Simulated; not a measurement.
# BClFH: the cost of one run

Method: RKS B3LYP-D4/cc-pVDZ.

**1. The system as given**

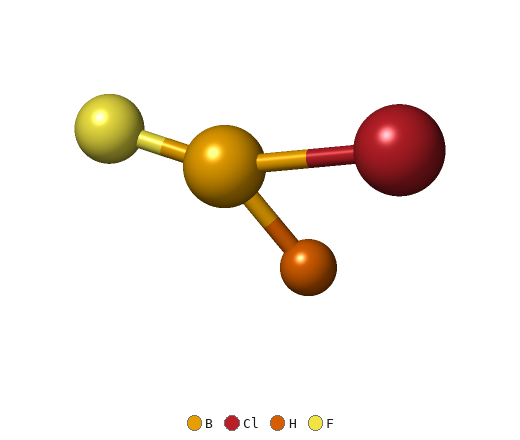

The starting structure, seen from a chosen angle (boron amber, chlorine red, hydrogen orange, fluorine yellow).

Coordinates:

```xyz
4

B     0.0000    0.0000    0.0000
Cl    1.1911    0.0000    1.6808
H     1.3757    0.0000   -0.1988
F    -1.1431    0.0000   -0.6600
```

**2. Pulling towards end A**

Springs on the bonds that form and break draw the guess towards this end; the thresholds are loose.

Contents of input.yaml:

```yaml
crystal:
  periodic: [false, false, false]
  atoms:
    - { symbol: B, position_ang: [0.0, 0.0, 0.0] }
    - { symbol: Cl, position_ang: [1.1911, 0.0, 1.6808] }
    - { symbol: H, position_ang: [1.3757, 0.0, -0.1988] }
    - { symbol: F, position_ang: [-1.1431, 0.0, -0.66] }
basis:
  gaussian: { orbitals: cc-pVDZ }
hamiltonian:
  xc: b3lyp
  dispersion: d4
relax:
  f_tol: 0.15
  max_steps: 25
  restrain:
    - { distance: [1, 2], at: 2.57, k: 30.0 }
    - { distance: [0, 1], at: 1.86, k: 30.0 }
    - { distance: [0, 2], at: 1.19, k: 30.0 }
```

Launch:

```bash
$ dft run input.yaml --threads 1 --pin off --max-ram 2048MiB --backend cpu --events-out ev --progress --plain --runs-dir out
```

What time and memory should one allow on 1 thread of AMD EPYC 9R45 (Zen 5), shared host?

About 3.6 s, with a peak of 0.14 GiB.
